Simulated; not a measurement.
# La2ZrO3: one candidate of a structure search, part 2 of 3

The task: take a trial cell of La2ZrO3 to zero force and stress.

DFT PBE, scalar-relativistic, plane waves, PAW. The steps go on from the part before.

**3. A loose first relaxation**

Changes to input.yaml since step 2:

```diff
@@ -25 +25,6 @@
   eigenvalues: true
+relax:
+  adjacent_minimum: "off"
+  f_tol: 0.04
+  max_steps: 70
+  cell: { stress_tol: 0.4 }
```

On the command line:

```bash
$ dft run input.yaml --threads 1 --pin off --max-ram 2560MiB --backend cpu --events-out ev --progress --plain --runs-dir out
```

The program printed:

```text
Warning: RAYON_NUM_THREADS=1 ignored (pool sized by the plan → 1); use --threads N
Engine: dft, aarch64-unknown-linux-gnu
Pseudopotentials: kind: paw
Pseudopotential: La, paw, valence charge 11, recommended cutoff 420 eV (normal), La.paw
Pseudopotential: Zr, paw, valence charge 12, recommended cutoff 420 eV (normal), Zr.paw
Pseudopotential: O, paw, valence charge 6, recommended cutoff 420 eV (normal), O.paw
Functional definition: PBE
  parameter kappa = 0.804
  parameter beta = 0.06672455060314922
  exchange = pbe_x(kappa = kappa, mu = beta*pi^2/3)
  correlation = pbe_c(beta = beta)
Crystal: 6 atoms, lattice volume = 125.565 Å³
Basis set: ecut = 420 eV, 2453 PW (Γ), exchange–correlation on 64×64×96 points (8 copies of the dense FFT grid, shifted against one another)
Bands: 32, of which v1, the nominal top of the filled ones, is band 26 counted from 1 (25 counted from 0)
Symmetry: 24 space group operations
Space group: P6/mmm (ITA 191), of the structure as read, at distance tolerance 5.0e-5 Å
k-points: 21 of 144
Non-local potential: La, projectors of the file, l = 0: 3, l = 1: 2, l = 2: 2, l = 3: 3
Non-local potential: Zr, projectors of the file, l = 0: 3, l = 1: 2, l = 2: 2, l = 3: 2
Non-local potential: O, projectors of the file, l = 0: 2, l = 1: 2, l = 2: 1
PAW form: soft (Blöchl's): semilocal exchange-correlation on the pseudo side does not see the compensation charge
PAW one-centre angular grid: La, 590 points (default); XC on 64 Gauss nodes
PAW one-centre angular grid: Zr, 590 points (default); XC on 64 Gauss nodes
PAW one-centre angular grid: O, 110 points (default); XC on 64 Gauss nodes
Initial density: superposition of atomic densities (neutral atoms: chi_scale 0, normalization atom), corrected by the library's trained network
Initial wavefunctions: pseudopotential atomic-orbital guess
Functional: x = pbe(κ = 0.804, μ = 0.2195149727645171), c = pbe(β = 0.06672455060314922)
SCF iter   1: F=—  HF=-18378.917678 eV  |F-HF|=—  |Δ(HF+E_count)|=         —  Δρ=1.68e-2  dr2=7.01e-1  ethr=1.77e-3  ⟨swp⟩=6.7  Hψ=2923  notcnv=0
preconditioner: auto → Kerker (q_TF=auto, 2.355 Å⁻¹)  [metal: Δε(μ)=0.038 eV  Ē_g=10.527 eV  σ=0.100 eV  W_gap=0.21  n_scr=22 (ndim 8)  ℏωp=20.3 eV  f_vac=0.004  D(μ)=5.66/eV (n_scr^D=42)]
SCF iter   2: F=—  HF=-18378.862254 eV  |F-HF|=—  |Δ(HF+E_count)|=   5.54e-2  Δρ=8.43e-3  dr2=1.61e-1  ethr=1.35e-3  ⟨swp⟩=2.9  Hψ=971  notcnv=0  defer=19
SCF iter   3: F=—  HF=-18378.857917 eV  |F-HF|=—  |Δ(HF+E_count)|=   4.34e-3  Δρ=2.47e-3  dr2=5.53e-3  ethr=3.10e-4  ⟨swp⟩=2.2  Hψ=881  notcnv=0  defer=18
SCF iter   4: F=—  HF=-18378.858345 eV  |F-HF|=—  |Δ(HF+E_count)|=   4.27e-4  Δρ=1.18e-3  dr2=3.21e-3  ethr=1.06e-5  ⟨swp⟩=2.0  Hψ=1258  notcnv=0  defer=18
SCF iter   5: F=—  HF=-18378.858380 eV  |F-HF|=—  |Δ(HF+E_count)|=   3.54e-5  Δρ=3.54e-4  dr2=4.26e-4  ethr=6.18e-6  ⟨swp⟩=2.0  Hψ=844  notcnv=0  defer=18
SCF iter   6: F=—  HF=-18378.858412 eV  |F-HF|=—  |Δ(HF+E_count)|=   3.14e-5  Δρ=2.84e-4  dr2=1.25e-4  ethr=8.18e-7  ⟨swp⟩=2.0  Hψ=1021  notcnv=0  defer=18
SCF iter   7: F=—  HF=-18378.858402 eV  |F-HF|=—  |Δ(HF+E_count)|=   9.46e-6  Δρ=9.76e-5  dr2=1.47e-5  ethr=2.40e-7  ⟨swp⟩=2.0  Hψ=1041  notcnv=0  defer=18
SCF iter   8: F=—  HF=-18378.858305 eV  |F-HF|=—  |Δ(HF+E_count)|=   9.68e-5  Δρ=3.70e-5  dr2=2.96e-6  ethr=2.83e-8  ⟨swp⟩=2.0  Hψ=1185  notcnv=0  defer=18
SCF iter   9: F=—  HF=-18378.858305 eV  |F-HF|=—  |Δ(HF+E_count)|=   1.59e-7  Δρ=7.52e-6  dr2=1.41e-7  ethr=5.68e-9  ⟨swp⟩=2.6  Hψ=1227  notcnv=0  defer=18
SCF iter  10: F=-18378.858305 eV  HF=-18378.858305 eV  |F-HF|=5.14e-9  |Δ(HF+E_count)|=   1.42e-8  Δρ=2.33e-6  dr2=1.26e-8  ethr=1.92e-10  ⟨swp⟩=12.7  Hψ=3270  notcnv=0
SCF 1 converged in 10 iterations: F = -18378.858305 eV  dr2 = 1.26e-8
relax step   1: F+E_penalty+E_count = -18378.85830529 eV  Δ(F+E_penalty+E_count) = +0.000e0 eV  max|allowed force component| = 3.206e0 eV/Å  Δτ_max = 0.0000 Å  P = +18.701 GPa  Ω = 125.565 Å³  (10 SCF iters, dr2 threshold 1.00e-7 eV, accepted)
Crystal: 6 atoms, lattice volume = 142.988 Å³
Basis set: ecut = 420 eV, 2773 PW (Γ), exchange–correlation on 64×64×96 points (8 copies of the dense FFT grid, shifted against one another)
Initial density: handed on by an earlier stage of this run
Initial wavefunctions: those handed on with the density
SCF iter   1: F=—  HF=-18380.561873 eV  |F-HF|=—  |Δ(HF+E_count)|=         —  Δρ=2.84e-2  dr2=5.65e0  ethr=3.10e-3  ⟨swp⟩=13.3  Hψ=4132  notcnv=0
preconditioner: auto → Kerker (q_TF=auto, 2.305 Å⁻¹)  [metal: Δε(μ)=0.009 eV  Ē_g=9.154 eV  σ=0.100 eV  W_gap=0.05  n_scr=22 (ndim 8)  ℏωp=18.0 eV  f_vac=0.000  D(μ)=8.33/eV (n_scr^D=96)]
SCF iter   2: F=—  HF=-18380.204739 eV  |F-HF|=—  |Δ(HF+E_count)|=   3.57e-1  Δρ=9.95e-3  dr2=4.39e-1  ethr=3.10e-3  ⟨swp⟩=3.1  Hψ=1025  notcnv=0  defer=12
SCF iter   3: F=—  HF=-18380.144958 eV  |F-HF|=—  |Δ(HF+E_count)|=   5.98e-2  Δρ=5.11e-3  dr2=7.71e-2  ethr=8.45e-4  ⟨swp⟩=3.0  Hψ=870  notcnv=0  defer=12
SCF iter   4: F=—  HF=-18380.130741 eV  |F-HF|=—  |Δ(HF+E_count)|=   1.42e-2  Δρ=1.65e-3  dr2=7.22e-3  ethr=1.48e-4  ⟨swp⟩=4.2  Hψ=1567  notcnv=0  defer=5
SCF iter   5: F=—  HF=-18380.129927 eV  |F-HF|=—  |Δ(HF+E_count)|=   8.14e-4  Δρ=7.30e-4  dr2=1.17e-3  ethr=1.39e-5  ⟨swp⟩=2.5  Hψ=943  notcnv=0  defer=6
SCF iter   6: F=—  HF=-18380.129894 eV  |F-HF|=—  |Δ(HF+E_count)|=   3.25e-5  Δρ=5.88e-4  dr2=6.36e-4  ethr=2.25e-6  ⟨swp⟩=2.1  Hψ=1211  notcnv=0  defer=5
SCF iter   7: F=—  HF=-18380.129802 eV  |F-HF|=—  |Δ(HF+E_count)|=   9.24e-5  Δρ=1.27e-4  dr2=6.85e-5  ethr=1.22e-6  ⟨swp⟩=2.0  Hψ=850  notcnv=0  defer=5
SCF iter   8: F=—  HF=-18380.130345 eV  |F-HF|=—  |Δ(HF+E_count)|=   5.43e-4  Δρ=4.96e-5  dr2=1.05e-5  ethr=1.32e-7  ⟨swp⟩=2.0  Hψ=1115  notcnv=0  defer=3
SCF iter   9: F=—  HF=-18380.130344 eV  |F-HF|=—  |Δ(HF+E_count)|=   8.29e-7  Δρ=1.95e-5  dr2=8.55e-7  ethr=2.02e-8  ⟨swp⟩=2.1  Hψ=823  notcnv=0  defer=3
SCF iter  10: F=-18380.130344 eV  HF=-18380.130344 eV  |F-HF|=1.83e-8  |Δ(HF+E_count)|=   1.88e-7  Δρ=5.23e-6  dr2=4.50e-8  ethr=1.15e-9  ⟨swp⟩=10.1  Hψ=3686  notcnv=0
SCF 2 converged in 10 iterations: F = -18380.130344 eV  dr2 = 4.50e-8
relax step   2: F+E_penalty+E_count = -18380.13034398 eV  Δ(F+E_penalty+E_count) = -1.272e0 eV  max|allowed force component| = 1.466e0 eV/Å  Δτ_max = 0.0437 Å  P = +4.093 GPa  Ω = 142.988 Å³  energy of the carried Pulay correction = -3.131e-2 eV  (10 SCF iters, dr2 threshold 6.00e-7 eV, accepted)
Crystal: 6 atoms, lattice volume = 146.803 Å³
Basis set: ecut = 420 eV, 2827 PW (Γ), exchange–correlation on 64×64×96 points (8 copies of the dense FFT grid, shifted against one another)
iter 1 solved again at ethr=2.98e-3 eV; its pass at ethr=3.10e-3 eV (dr2=1.55e0 eV) is discarded
SCF iter   1: F=—  HF=-18380.671701 eV  |F-HF|=—  |Δ(HF+E_count)|=         —  Δρ=2.75e-2  dr2=1.61e0  ethr=2.98e-3  ⟨swp⟩=1.0  Hψ=4735  notcnv=0
preconditioner: auto → Kerker (q_TF=auto, 2.295 Å⁻¹)  [metal: Δε(μ)=0.011 eV  Ē_g=8.208 eV  σ=0.100 eV  W_gap=0.06  n_scr=34 (ndim 8)  ℏωp=17.2 eV  f_vac=0.000  D(μ)=4.85/eV (n_scr^D=34)]
SCF iter   2: F=—  HF=-18380.464821 eV  |F-HF|=—  |Δ(HF+E_count)|=   2.07e-1  Δρ=9.84e-3  dr2=2.45e-1  ethr=2.98e-3  ⟨swp⟩=2.8  Hψ=818  notcnv=0
SCF iter   3: F=—  HF=-18380.427778 eV  |F-HF|=—  |Δ(HF+E_count)|=   3.70e-2  Δρ=6.95e-3  dr2=4.63e-2  ethr=4.72e-4  ⟨swp⟩=2.5  Hψ=1214  notcnv=0
SCF iter   4: F=—  HF=-18380.430224 eV  |F-HF|=—  |Δ(HF+E_count)|=   2.45e-3  Δρ=6.99e-3  dr2=9.88e-2  ethr=8.90e-5  ⟨swp⟩=2.5  Hψ=1273  notcnv=0
SCF iter   5: F=—  HF=-18380.424332 eV  |F-HF|=—  |Δ(HF+E_count)|=   5.89e-3  Δρ=4.91e-3  dr2=4.63e-2  ethr=8.90e-5  ⟨swp⟩=1.2  Hψ=690  notcnv=0
SCF iter   6: F=—  HF=-18380.419975 eV  |F-HF|=—  |Δ(HF+E_count)|=   4.36e-3  Δρ=1.30e-3  dr2=3.90e-3  ethr=8.90e-5  ⟨swp⟩=1.4  Hψ=678  notcnv=0
SCF iter   7: F=—  HF=-18380.419670 eV  |F-HF|=—  |Δ(HF+E_count)|=   3.05e-4  Δρ=3.60e-4  dr2=2.74e-4  ethr=7.50e-6  ⟨swp⟩=1.8  Hψ=822  notcnv=0
SCF iter   8: F=—  HF=-18380.420262 eV  |F-HF|=—  |Δ(HF+E_count)|=   5.92e-4  Δρ=6.24e-5  dr2=1.57e-5  ethr=5.28e-7  ⟨swp⟩=2.0  Hψ=1041  notcnv=0  defer=1
SCF iter   9: F=—  HF=-18380.420263 eV  |F-HF|=—  |Δ(HF+E_count)|=   1.36e-6  Δρ=6.90e-5  dr2=9.41e-6  ethr=3.02e-8  ⟨swp⟩=2.1  Hψ=1025  notcnv=0  defer=1
SCF iter  10: F=-18380.420262 eV  HF=-18380.420262 eV  |F-HF|=8.89e-8  |Δ(HF+E_count)|=   6.23e-7  Δρ=8.02e-6  dr2=1.60e-7  ethr=1.15e-9  ⟨swp⟩=8.6  Hψ=3773  notcnv=0
SCF 3 converged in 10 iterations: F = -18380.420262 eV  dr2 = 1.60e-7
relax step   3: F+E_penalty+E_count = -18380.42026235 eV  Δ(F+E_penalty+E_count) = -2.899e-1 eV  max|allowed force component| = 1.504e0 eV/Å  Δτ_max = 0.0542 Å  P = +2.134 GPa  Ω = 146.803 Å³  energy of the carried Pulay correction = -3.763e-2 eV  (10 SCF iters, dr2 threshold 6.00e-7 eV, accepted)
[... from here on, the SCF cycles and remarks between the steps are left out ...]
relax step   4: F+E_penalty+E_count = -18380.77647077 eV  Δ(F+E_penalty+E_count) = -3.562e-1 eV  max|allowed force component| = 6.943e-1 eV/Å  Δτ_max = 0.0989 Å  P = +1.254 GPa  Ω = 152.352 Å³  energy of the carried Pulay correction = -4.652e-2 eV  (10 SCF iters, dr2 threshold 6.00e-7 eV, accepted)
relax step   5: F+E_penalty+E_count = -18381.00290176 eV  Δ(F+E_penalty+E_count) = -2.264e-1 eV  max|allowed force component| = 2.549e-1 eV/Å  Δτ_max = 0.0936 Å  P = +1.405 GPa  Ω = 156.711 Å³  energy of the carried Pulay correction = -5.326e-2 eV  (9 SCF iters, dr2 threshold 6.00e-7 eV, accepted)
relax step   6: F+E_penalty+E_count = -18381.03113130 eV  Δ(F+E_penalty+E_count) = -2.823e-2 eV  max|allowed force component| = 1.761e-2 eV/Å  Δτ_max = 0.0528 Å  P = +0.886 GPa  Ω = 158.435 Å³  energy of the carried Pulay correction = -5.588e-2 eV  (9 SCF iters, dr2 threshold 6.00e-7 eV, accepted)
relax step   7: F+E_penalty+E_count = -18381.05073770 eV  Δ(F+E_penalty+E_count) = -1.961e-2 eV  max|allowed force component| = 4.506e-2 eV/Å  Δτ_max = 0.0150 Å  P = -0.492 GPa  Ω = 161.035 Å³  energy of the carried Pulay correction = -5.975e-2 eV  (8 SCF iters, dr2 threshold 6.00e-7 eV, accepted)
relax step   8: F+E_penalty+E_count = -18381.05415401 eV  Δ(F+E_penalty+E_count) = -3.416e-3 eV  max|allowed force component| = 1.992e-2 eV/Å  Δτ_max = 0.0032 Å  P = +0.055 GPa  Ω = 159.825 Å³  energy of the carried Pulay correction = -5.796e-2 eV  (6 SCF iters, dr2 threshold 6.00e-7 eV, accepted)
relax step   9: F+E_penalty+E_count = -18381.44019296 eV  Δ(F+E_penalty+E_count) = -3.860e-1 eV  max|allowed force component| = 1.629e-1 eV/Å  Δτ_max = 0.0000 Å  P = +2.686 GPa  Ω = 159.825 Å³  stress off target by 5.64e0 GPa  SCF on the basis re-selected at this cell (its energy is not comparable with the rows above)  (8 SCF iters)
relax step  10: F+E_penalty+E_count = -18381.58909859 eV  Δ(F+E_penalty+E_count) = -1.489e-1 eV  max|allowed force component| = 1.266e-1 eV/Å  Δτ_max = 0.0546 Å  P = +1.480 GPa  Ω = 166.703 Å³  energy of the carried Pulay correction = -1.338e-2 eV  (9 SCF iters, dr2 threshold 6.00e-7 eV, accepted)
relax step  11: F+E_penalty+E_count = -18381.63750645 eV  Δ(F+E_penalty+E_count) = -4.841e-2 eV  max|allowed force component| = 8.896e-2 eV/Å  Δτ_max = 0.0531 Å  P = +0.443 GPa  Ω = 173.645 Å³  energy of the carried Pulay correction = -3.152e-2 eV  (9 SCF iters, dr2 threshold 6.00e-7 eV, accepted)
relax step  12: F+E_penalty+E_count = -18381.63514185 eV  Δ(F+E_penalty+E_count) = +2.365e-3 eV  max|allowed force component| = 1.503e-3 eV/Å  Δτ_max = 0.0014 Å  P = +0.009 GPa  Ω = 175.092 Å³  energy of the carried Pulay correction = -3.573e-2 eV  (6 SCF iters, dr2 threshold 5.55e-7 eV, accepted)
relax step  13: F+E_penalty+E_count = -18381.69616107 eV  Δ(F+E_penalty+E_count) = -6.102e-2 eV  max|allowed force component| = 2.117e-2 eV/Å  Δτ_max = 0.0000 Å  P = +0.221 GPa  Ω = 175.092 Å³  stress off target by 7.83e-1 GPa  SCF on the basis re-selected at this cell (its energy is not comparable with the rows above)  (7 SCF iters)
relax step  14: F+E_penalty+E_count = -18381.69703552 eV  Δ(F+E_penalty+E_count) = -8.744e-4 eV  max|allowed force component| = 2.899e-3 eV/Å  Δτ_max = 0.0137 Å  P = -0.004 GPa  Ω = 177.022 Å³  energy of the carried Pulay correction = -3.230e-3 eV  (6 SCF iters, dr2 threshold 6.00e-7 eV, accepted)
iter 1 solved again at ethr=1.54e-6 eV; its pass at ethr=3.10e-3 eV (dr2=8.02e-4 eV) is discarded
SCF iter   1: F=—  HF=-18381.700236 eV  |F-HF|=—  |Δ(HF+E_count)|=         —  Δρ=9.60e-5  dr2=3.00e-6  ethr=1.54e-6  ⟨swp⟩=3.6  Hψ=4610  notcnv=0
eigensolver tolerance schedule: the retry pair's looser diagonalisation over-reported the residual by 266.18 of it (diagonalisation noise at 0.15 of the residual, at the tolerance the schedule requests for it); recorded, not acted on — ethr = c·dr2/N_el stays at c = 1.0e-1
preconditioner: auto → LDOS  [metal: Δε(μ)=0.028 eV  Ē_g=8.628 eV  σ=0.100 eV  W_gap=0.16  n_scr=36 (ndim 8)  ℏωp=16.9 eV  f_vac=0.116  D(μ)=6.89/eV (n_scr^D=48)  β→1.0]
SCF iter   2: F=—  HF=-18381.700526 eV  |F-HF|=—  |Δ(HF+E_count)|=   2.90e-4  Δρ=5.34e-5  dr2=5.53e-6  ethr=5.77e-9  ⟨swp⟩=2.6  Hψ=1343  notcnv=0
SCF iter   3: F=—  HF=-18381.700526 eV  |F-HF|=—  |Δ(HF+E_count)|=   6.22e-7  Δρ=1.14e-5  dr2=9.69e-8  ethr=5.77e-9  ⟨swp⟩=2.0  Hψ=987  notcnv=0
SCF iter   4: F=—  HF=-18381.700526 eV  |F-HF|=—  |Δ(HF+E_count)|=   8.30e-8  Δρ=4.93e-6  dr2=3.94e-8  ethr=1.86e-10  ⟨swp⟩=2.1  Hψ=1137  notcnv=0
SCF iter   5: F=—  HF=-18381.700526 eV  |F-HF|=—  |Δ(HF+E_count)|=   4.27e-8  Δρ=2.26e-6  dr2=3.90e-9  ethr=7.58e-11  ⟨swp⟩=2.2  Hψ=900  notcnv=0
SCF iter   6: F=-18381.700526 eV  HF=-18381.700526 eV  |F-HF|=6.09e-9  |Δ(HF+E_count)|=   5.27e-8  Δρ=1.04e-6  dr2=1.07e-9  ethr=7.38e-12  ⟨swp⟩=6.7  Hψ=2645  notcnv=0
SCF 15 converged in 6 iterations: F = -18381.700526 eV  dr2 = 1.07e-9
relax step  15: F+E_penalty+E_count = -18381.70052569 eV  Δ(F+E_penalty+E_count) = -3.490e-3 eV  max|allowed force component| = 2.486e-3 eV/Å  Δτ_max = 0.0000 Å  P = +0.004 GPa  Ω = 177.022 Å³  stress off target by 5.12e-2 GPa  SCF on the basis re-selected at this cell (its energy is not comparable with the rows above)  (6 SCF iters)
basis re-selected at this cell: Δ(F+E_penalty+E_count) = -3.490e-3 eV, ΔP = +0.008 GPa vs the last step (what re-selecting the basis moved, of the pressure what is left beyond the Pulay correction that the steps carried, after the strain that the cell walked since its last selection, with what the two solves' SCF thresholds leave and, on support functions, any second-order correction that the steps lacked; it is no measure of the basis error at this ecutwfc). This SCF's stress stands 5.12e-2 GPa from its target on what of the cell is left free (relax.cell.stress_tol is 4.00e-1 GPa) and its largest allowed force component is 2.49e-3 eV/Å (relax.f_tol is 4.00e-2 eV/Å): within both
SCF converged after 6 iterations
Free energy (F): -18381.700526 eV
Harris-Foulkes:  -18381.700526 eV  (|F-HF|=6.09e-9)
Internal energy: -18381.666041 eV  (E = F + TS)
E sigma→0 (E₀):  -18381.683284 eV
Entropy (-TS):   -0.034484 eV (-5.747 meV/atom)
Fermi energy:    5.718289 eV
--- Per-component energies (eV) ---
  E_band       = -446.596608
  E_kinetic    = 1243.011762
  E_local      = -4154.543387  (includes V_loc(G=0)·N_el)
  E_nonlocal   = 418.191914
  E_hartree    = 1562.840063
  E_xc         = -659.254560
  E_vxc        = -765.145804  (∫ρ·V_xc dr)
  E_paw        = -14261.894834  (= ΣΔE_a)
  E_vpaw       = -313.797859  (= ΣTr[D̂ρ^β])
  E_aug_tail   = 0.007093  (compensation charges beyond the density's cutoff)
  E_ewald      = -2530.024092
  E_smearing   = -0.034484  (= −TS)
  E_closure    = 0.000000  (closes the sum)
  Σ components = -18381.700526   (vs F -18381.700526, Δ=0.00e0)
--- Forces (eV/Å), atoms counted from 1 ---
  atom   1  La    -0.00000000     0.00000000     0.00000000
  atom   2  La     0.00000000    -0.00000000    -0.00000000
  atom   3  Zr     0.00000000     0.00000000     0.00000000
  atom   4  O     -0.00000000     0.00000000     0.00248566
  atom   5  O      0.00000000    -0.00000000    -0.00248566
  atom   6  O      0.00000000     0.00000000     0.00000000
  max |Σ_I F_I| component: 9.25e-18 eV/Å
--- Stress (GPa, compression-positive) ---
       -0.019601       0.000000      -0.000000
        0.000000      -0.019601       0.000000
       -0.000000       0.000000       0.051198
  P = ⅓ Tr σ = 0.0040 GPa (0.040 kbar)
--- Band table (eV; the first three rows and the last of 21) ---
  k-point 0: bands = ["-43.8885", "-28.0896", "-25.9935", "-22.1087", "-22.1087", "-21.9527", "-13.1307", "-13.1307", "-11.7457", "-11.5374", "-10.9127", "-9.8743", "-9.6456", "-9.2920", "-9.2920", "2.2382", "2.2382", "2.3904", "2.9938", "3.0362", "3.0362", "4.1275", "4.1275", "4.3533", "5.5321", "5.5321", "5.5510", "6.2221", "6.4714", "6.4714", "6.8679", "7.3002"]
  k-point 1: bands = ["-43.8885", "-28.0896", "-25.9935", "-22.1087", "-22.1087", "-21.9527", "-13.1307", "-13.1307", "-11.7363", "-11.5467", "-10.9172", "-9.8743", "-9.6398", "-9.2920", "-9.2920", "2.1273", "2.2312", "2.2312", "3.0637", "3.0637", "3.4626", "4.0946", "4.0946", "4.3914", "5.1880", "5.5288", "5.5288", "6.2024", "6.4774", "6.4774", "6.8679", "7.2275"]
  k-point 2: bands = ["-43.8885", "-28.0896", "-25.9935", "-22.1087", "-22.1087", "-21.9527", "-13.1307", "-13.1307", "-11.7258", "-11.5572", "-10.9217", "-9.8743", "-9.6341", "-9.2920", "-9.2920", "1.9737", "2.2247", "2.2247", "3.0924", "3.0924", "3.9875", "4.0610", "4.0610", "4.4463", "4.6788", "5.5256", "5.5256", "6.1594", "6.4834", "6.4834", "6.8679", "7.1811"]
  k-point 20: bands = ["-43.8882", "-27.1511", "-27.1511", "-22.1145", "-22.1145", "-21.9516", "-14.2234", "-11.0353", "-11.0353", "-11.0314", "-10.9465", "-10.7579", "-10.7579", "-9.6211", "-8.0007", "1.6596", "2.2396", "2.2396", "2.8503", "2.8503", "3.6914", "3.7367", "3.7367", "4.7437", "5.3591", "5.8050", "6.2528", "6.2528", "6.4116", "6.4116", "7.0582", "7.0582"]
--- Relaxed structure (12 steps of the walk, 12 accepted, 3 SCFs on fresh bases) ---
  F+E_penalty+E_count = -18381.70052569 eV   max|allowed force component| = 2.486e-3 eV/Å   (the final SCF, on the basis selected at the relaxed cell)
  cell:  # Å, volume = 177.0217 Å³
    - [4.718670414753652, -4.571671916164827e-34, -5.864563784565254e-35]
    - [-2.359335207376826, 4.086488451262716, 9.43517838441416e-34]
    - [-8.882917584394849e-35, 1.598925165191073e-33, 9.180291981458128]
  atoms:
    - { symbol: La, position: [0.33333333333333326, 0.6666666666666665, -2.1382117680737565e-50] }
    - { symbol: La, position: [0.6666666666666665, 0.33333333333333326, -5.345529420184391e-51] }
    - { symbol: Zr, position: [-1.2009810015422226e-34, -2.372724620460999e-34, 0.4999999999999999] }
    - { symbol: O, position: [3.783634571107698e-35, -3.003200491153527e-34, 0.7077754120102241] }
    - { symbol: O, position: [-1.1974421210601177e-34, 1.4936876467979912e-34, 0.2922245879897755] }
    - { symbol: O, position: [8.116690210592899e-35, 3.5870447797097923e-37, 0.0] }
```

Wall time 2.1 min (1 thread of Arm Neoverse V1, shared host); peak memory 0.48 GiB.

Relaxation path:

| step | E - E(step 1) (eV/cell) | largest force component (eV/Å) | pressure (GPa) | volume (Å³) |
| --- | --- | --- | --- | --- |
| 1 | 0.0000 | 3.2057 | 18.70 | 125.57 |
| 2 | -1.2720 | 1.4661 | 4.09 | 142.99 |
| 3 | -1.5620 | 1.5038 | 2.13 | 146.80 |
| 4 | -1.9182 | 0.6943 | 1.25 | 152.35 |
| 5 | -2.1446 | 0.2549 | 1.41 | 156.71 |
| 6 | -2.1728 | 0.0176 | 0.89 | 158.44 |
| 7 | -2.1924 | 0.0451 | -0.49 | 161.03 |
| 8 | -2.1958 | 0.0199 | 0.05 | 159.82 |
| 9 | -2.5819 | 0.1629 | 2.69 | 159.82 |
| 10 | -2.7308 | 0.1266 | 1.48 | 166.70 |
| 11 | -2.7792 | 0.0890 | 0.44 | 173.64 |
| 12 | -2.7768 | 0.0015 | 0.01 | 175.09 |
| 13 | -2.8379 | 0.0212 | 0.22 | 175.09 |
| 14 | -2.8387 | 0.0029 | 0.00 | 177.02 |
| 15 | -2.8422 | 0.0025 | 0.00 | 177.02 |

Step 1 is the start. Steps 9, 13, 15 each repeat the geometry before them on a plane-wave basis chosen anew, so the energy can jump there without any move. The walk judges its steps with a correction for the finite basis (Pulay term) that this column leaves out, so accepted steps can climb here and lower ones be refused.

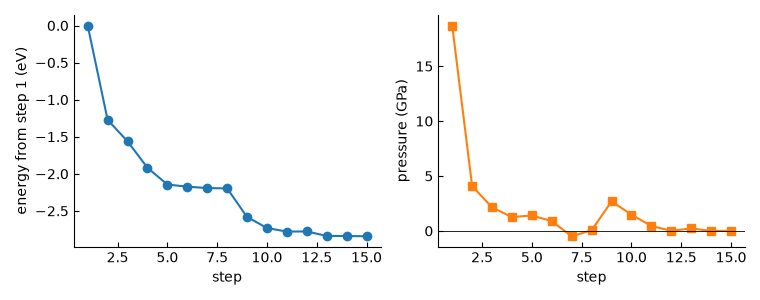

Energy and pressure along the relaxation.

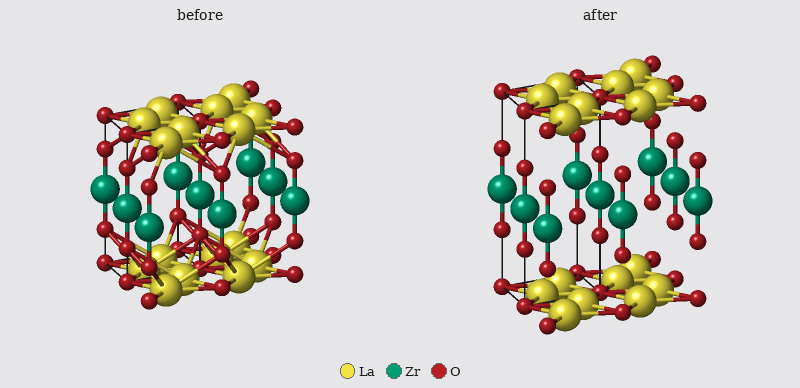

The structure before (left) and after (right) the relaxation, drawn at the same scale.

|  | before | after | change |
| --- | --- | --- | --- |
| a (Å) | 4.574 | 4.719 | +3.2 % |
| b (Å) | 4.574 | 4.719 | +3.2 % |
| c (Å) | 6.929 | 9.180 | +32.5 % |
| volume (Å³/atom) | 20.93 | 29.50 | +41.0 % |
| shortest distance (Å) | 1.577 | 1.907 | +21.0 % |
| space group (0.01 Å) | P6/mmm | P6/mmm | same |

The end holds layers, chains or molecules that no bond joins, and this functional has no dispersion term, so the space between them comes out too large.

Forces and stress were held to the start's 24 operations: a distortion of lower symmetry was not tested.

(Continued in part 3 of 3.)
